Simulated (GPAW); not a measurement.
# Eigenchannels: Ag chain with one S atom in line

The transmission of an Ag chain with one S atom in line is taken apart here into eigenchannels, independent ways through the junction (PBE in GPAW, DZP basis). They are numbered by size at each energy, so that one number can stand for different waves at different energies. The atoms stand where they were built, without relaxation. Both spins are treated alike.

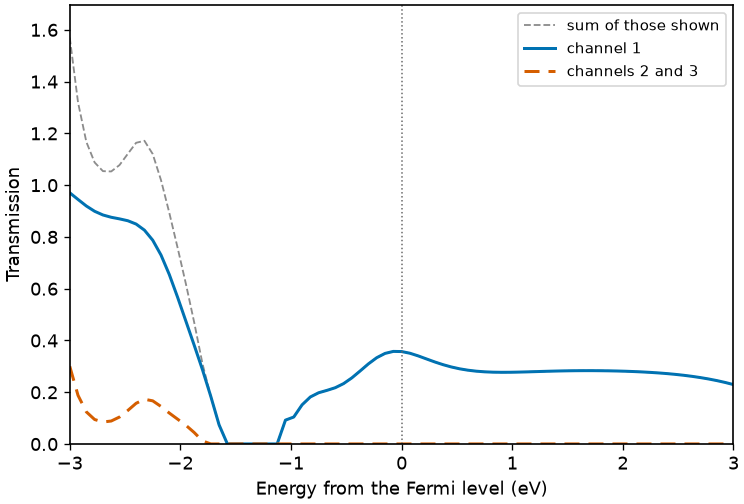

At the Fermi level channel 1, channel 2 and channel 3 pass 0.36, 0.00 and 0.00 of an electron wave for each spin; at low temperature practically all the current takes one of them. The leads are straight, evenly spaced chains, which a free chain of such atoms needn't be.

Unless a measurement is named, the values are calculated.

The run (GPAW, transmission, PBE, LCAO, Ag12S, 13 atoms, k-mesh 1×1×3, basis dzp, transverse mesh 1×1) took 85 s on 1 thread of Arm Neoverse V1, shared host.
